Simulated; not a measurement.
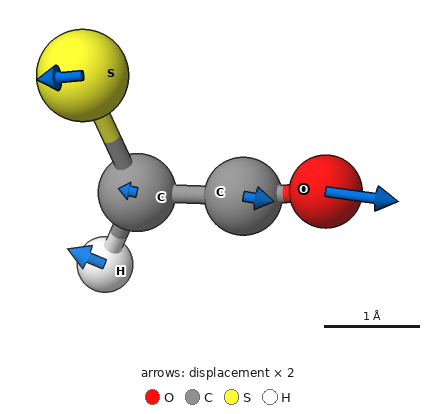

This is a relaxation of C₂HOS (charge +1). The starting structure is drawn; blue arrows show the displacements, magnified 2 times. The two geometries are superimposed by the best rigid fit.

The picture is a ball-and-stick view, seen from a free direction.



These are results of an electronic-structure code, RKS PBE-D4/def2-SVP, not measurements. (force threshold 0.03 eV/Å; at most 250 steps)

Q: What happened in the run?

A: The atom that moves furthest after the best rigid fit is the O atom (0.40 Å). Largest moves by element: O 0.40 Å, S 0.27 Å, H 0.22 Å, C 0.17 Å. Some distances before and after: C–S 2.216 → 2.523 Å, C–C 1.154 → 1.428 Å, C–O 0.918 → 1.139 Å, C–H 1.138 → 1.112 Å. Bond angles that change, for instance: S–C–H 141.5° → 129.6°, C–C–S 102.7° → 110.7°, C–C–H 115.8° → 119.7°. The energy falls by 185.6 kcal/mol in 9 accepted moves (10 points after the start). The largest force component goes from 60 to 0.013 eV/Å. The line search rejected the trial step at point 7 of the run, counted from 0.

The run behind this (5 atoms in its input) took 11 s (wall time) on 2 threads of Arm Neoverse V1. Command: `dft run in.yaml --threads 2 --pin off --events-out ev --progress --plain --max-ram 4352MiB`. The host was shared, so the time is rough. The program was a development build.
